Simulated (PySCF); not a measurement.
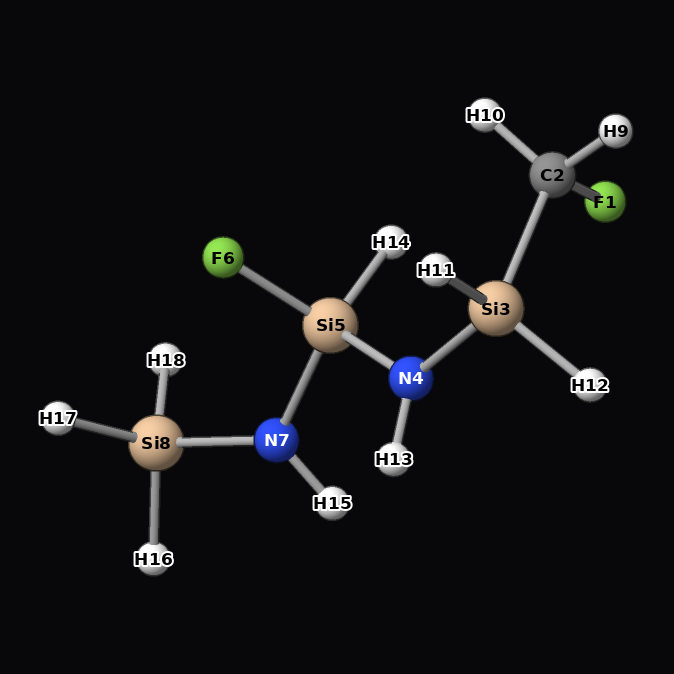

The questions are on isotropic NMR shieldings of the N atoms. Computed geometry: GFN2-xTB optimisation. No frequency run is at hand to confirm it as a minimum. Properties computed with GIAO PBE0/pcSseg-1 NMR shielding, non-relativistic, gas phase (PySCF 2.14.0).

List the isotropic NMR shieldings of the N atoms.

| atom | σ (ppm) |
| --- | --- |
| N4 | 232.9 |
| N7 | 251.8 |

The geometry is semi-empirical. Around Si such bond lengths and angles can be off by a tenth of an ångström or more and by several degrees, and values that hang on the shape move with them.

Run time: the PBE0/pcSseg-1 NMR shielding run behind this (18 atoms in its input) took 67 s on one thread of Arm Neoverse N1, with a peak memory of 0.86 GiB. The host was shared with other jobs.
